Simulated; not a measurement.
# A wrong correction and its price: H_i in SiC

An H interstitial, placed at a bond centre next to C (H_i) in SiC (F4̄3m), in a supercell of 54 atoms. The total energies were computed with r²SCAN. The same total energies are turned into formation energies twice: with the image charges screened by the host's static dielectric constant, and with no screening of the image charge.

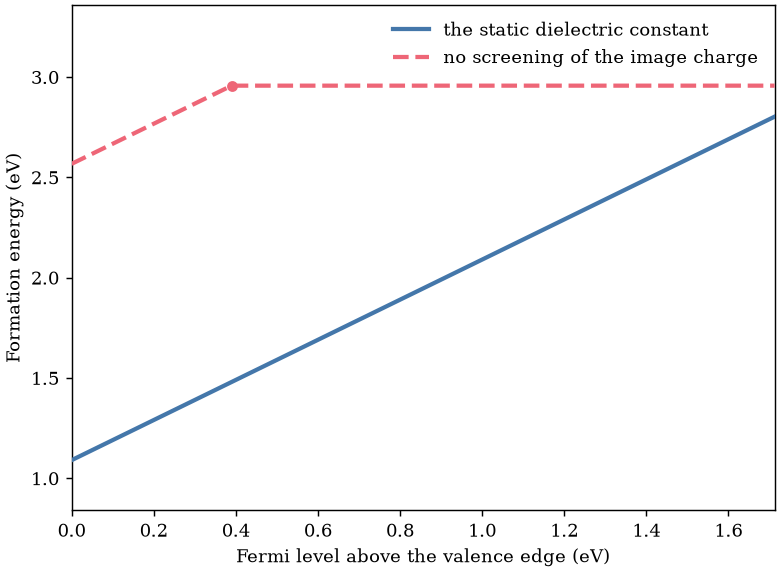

```
charge state  static dielectric constant (eV)  no screening of the image charge (eV)  difference (eV)
          +1                             1.09                                   2.57             1.48
           0                             2.96                                   2.96             0.00
```

The image correction then takes the full Coulomb energy of point charges in vacuum; the state +1 shifts up by 1.48 eV, while the neutral one stays. The lowest states through the gap then read +1 → 0 in place of +1. Energies are for the Fermi level at the valence edge, with pure elements as references.

Wall times in the study that this comes from, which may hold more runs than are used here, all on 4 threads of Arm Neoverse V1, shared host:

| run | level | formula | atoms | charge | k-mesh | cutoff | runs | wall time |
| --- | --- | --- | --- | --- | --- | --- | --- | --- |
| relaxation of atoms | r2SCAN | Si27HC27 | 55 | -1 | 2×2×2 | 500 eV | 1 | 3.6 min |
| relaxation of atoms | r2SCAN, spin-polarised | Si27HC27 | 55 | 0 | 2×2×2 | 500 eV | 1 | 8.6 min |
| relaxation of atoms | r2SCAN | Si27HC27 | 55 | +1 | 2×2×2 | 500 eV | 1 | 4.2 min |
| relaxation of atoms | r2SCAN | SiC | 2 | 0 | 6×6×6 | 500 eV | 1 | 1.2 s |
| SCF, from a saved state | r2SCAN | Si27HC27 | 55 | -1 | 2×2×2 | 500 eV | 1 | 25 s |
| SCF, from a saved state | r2SCAN, spin-polarised | Si27HC27 | 55 | 0 | 2×2×2 | 500 eV | 2 | 1.7 min each |
| SCF and fields at the nuclei, from a saved state | r2SCAN, spin-polarised | Si27HC27 | 55 | 0 | 2×2×2 | 500 eV | 1 | 54 s |
| SCF, from a saved state | r2SCAN | Si27HC27 | 55 | +1 | 2×2×2 | 500 eV | 1 | 26 s |
| SCF and bands | r2SCAN | SiC | 2 | 0 | 6×6×6 | 500 eV | 1 | 1.9 s |
| place-levels (post-processing) | r2SCAN | Si27HC27 | 55 | 0 | – | – | 1 | 0.35 s |
| place-levels (post-processing) (altered settings) | r2SCAN | Si27HC27 | 55 | 0 | – | – | 1 | 0.34 s |

Each time is that of one step. Some steps read the files of earlier runs, which need not all be listed here.
